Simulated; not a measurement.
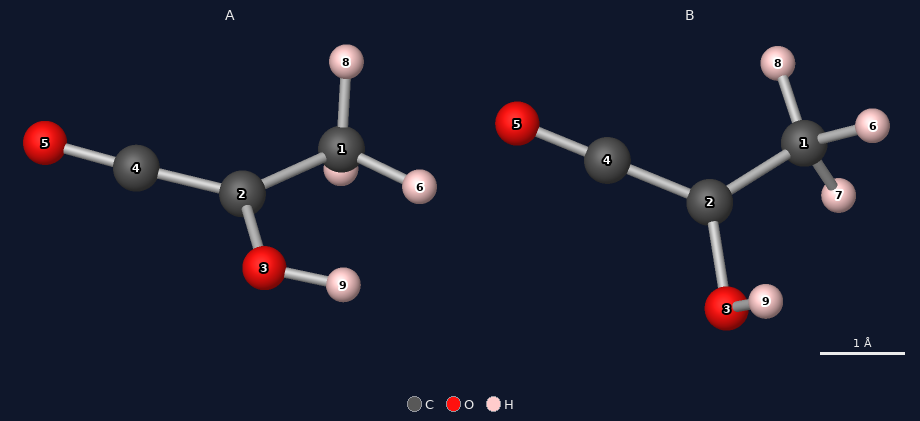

Two geometries of C3H4O2, drawn at one scale. One is the start of a relaxation, the other its converged end. A ball-and-stick model, seen from a free direction.

The calculation used an electronic-structure code, RKS B3LYP/def2-SVP. (no spin polarisation; force threshold 0.015 eV/Å; at most 40 steps)

Q: Which geometry has the lower energy?

A: Structure B is the relaxed one. The run was meant to prepare an end point of a later path (torsion) calculation, from a guessed geometry; whether the relaxed structure still is that end point isn't judged here. After 13 geometry steps the energy has fallen by 58.2 kJ/mol. Largest force component: 2.2 eV/Å at the start, 0.014 eV/Å at the end. The atom that moves furthest after the best rigid fit is H6 (0.77 Å). Largest moves by element: H 0.77 Å, O 0.71 Å, C 0.21 Å. Near-neighbour distances that change, for instance: C1–H7 1.050 → 1.104 Å, C1–H6 1.154 → 1.106 Å, C2–O3 1.353 → 1.390 Å, C1–H8 1.067 → 1.101 Å. Among the angles between lasting bonds that change: C1–C2–C4 130.2° → 122.7°, C2–C4–O5 171.9° → 178.9°, C2–O3–H9 112.9° → 108.1°. Among other motions, groups turn about C2–O3 by about 75°, C1–C2 by about 60°.

Timing: the B3LYP/def2-SVP relaxation behind this (9 atoms in its input) needed 49 s (wall time) on one thread of Arm Neoverse V1, with a peak memory of 0.17 GiB. The command was `dft run input.yaml --threads 1 --pin off --max-ram 2048MiB --backend cpu --events-out ev --progress --plain --runs-dir out`. The host was shared, and the program was a development build.
